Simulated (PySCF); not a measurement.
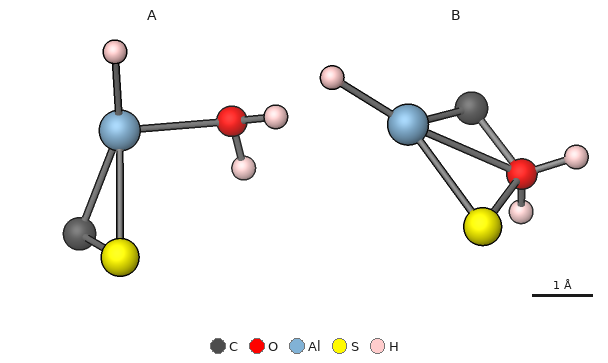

Two geometries of CH$_{3}$AlOS, drawn at one scale. One is the start of a relaxation, the other its converged end. The picture is a ball-and-stick view, seen from a free direction.

Theory: PySCF 2.14.0, RKS PBE-D4/def2-SVP, density fitting. 

### Which one is relaxed?

Structure A is the relaxed one. The largest move after the best rigid fit is that of the C atom, 2.56 Å. Largest moves by element: C 2.56 Å, H 1.51 Å, S 1.11 Å, O 0.91 Å, Al 0.50 Å. Among the contacts that change: C–O 1.406 → 3.159 Å, O–S 1.876 → 3.307 Å, C–S 2.661 → 1.746 Å, Al–O 2.337 → 2.022 Å. New bonds form, among them: C–S (2.66 → 1.75 Å). Bonds break, among them: C–O (1.41 → 3.16 Å). Bond angles that change, for instance: O–Al–H 168.0° → 101.1°, C–Al–O 36.7° → 103.1°, O–Al–S 49.2° → 101.3°. Over 65 geometry steps the energy falls by 7.334 eV.

The PySCF run behind this (7 atoms in its input) took 6.4 min of wall time on 2 threads of AMD EPYC 7B13. The host was shared with other jobs, which can slow a run.
